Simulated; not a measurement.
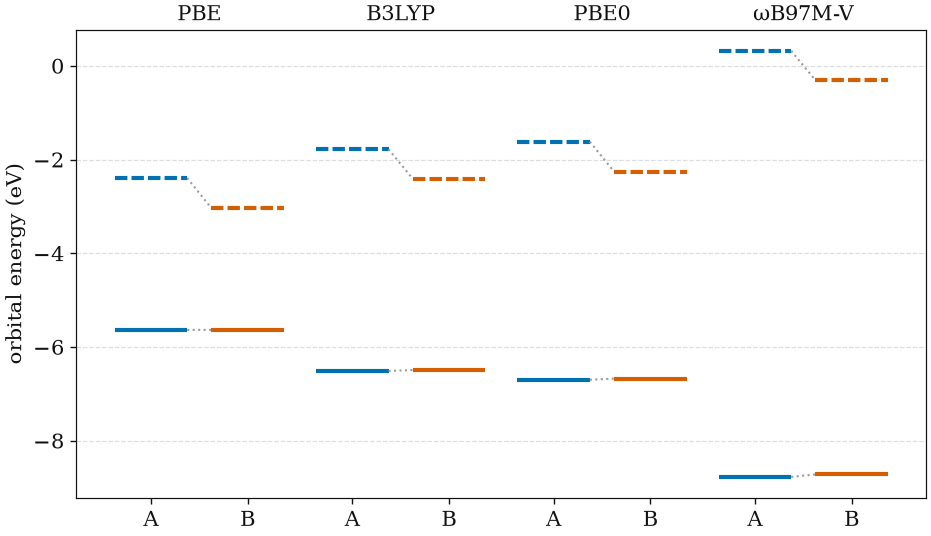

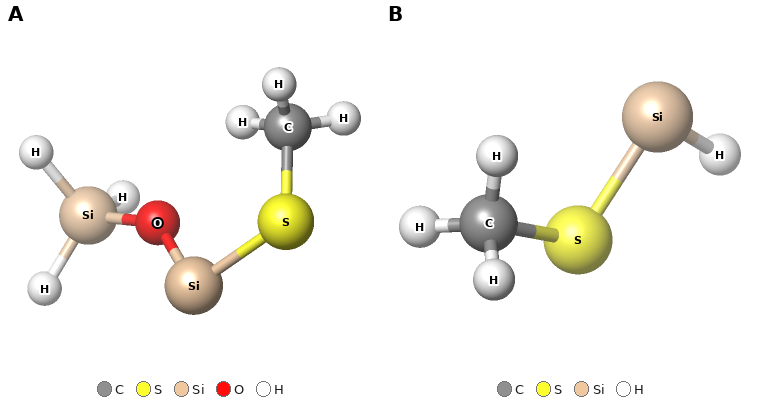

One change: A, CH₆OSSi₂ (SMILES CS[Si]O[SiH3]), becomes B, CH₄SSi (SMILES CS[SiH]). SiH₃O (bound through O) on Si is replaced by H. HOMO (solid) and LUMO (dashed) computed in def2-TZVPP at PBE0-D4/def2-TZVP geometries, both minima by their frequencies, gas phase. Empty levels above zero depend strongly on the basis.

Question: What does the change do to HOMO and LUMO?

Answer: PBE: the HOMO hardly moves, the LUMO falls by 0.64 eV, and the separation goes from 3.24 to 2.60 eV. B3LYP: the HOMO rises by 0.02 eV, the LUMO falls by 0.63 eV, and the separation goes from 4.73 to 4.08 eV. PBE0: the HOMO rises by 0.02 eV, the LUMO falls by 0.64 eV, and the separation goes from 5.08 to 4.42 eV. ωB97M-V: the HOMO rises by 0.05 eV, the LUMO falls by 0.62 eV, and the separation goes from 9.09 to 8.42 eV.

Question: Do the functionals agree on the effect?

Answer: They agree on the direction for both levels; the HOMO shift lies between 0.00 and 0.05 eV and the LUMO shift between −0.64 and −0.62 eV, while the separations themselves differ by up to 5.9 eV between functionals.

Known limits of this run: one conformer of each flexible molecule.
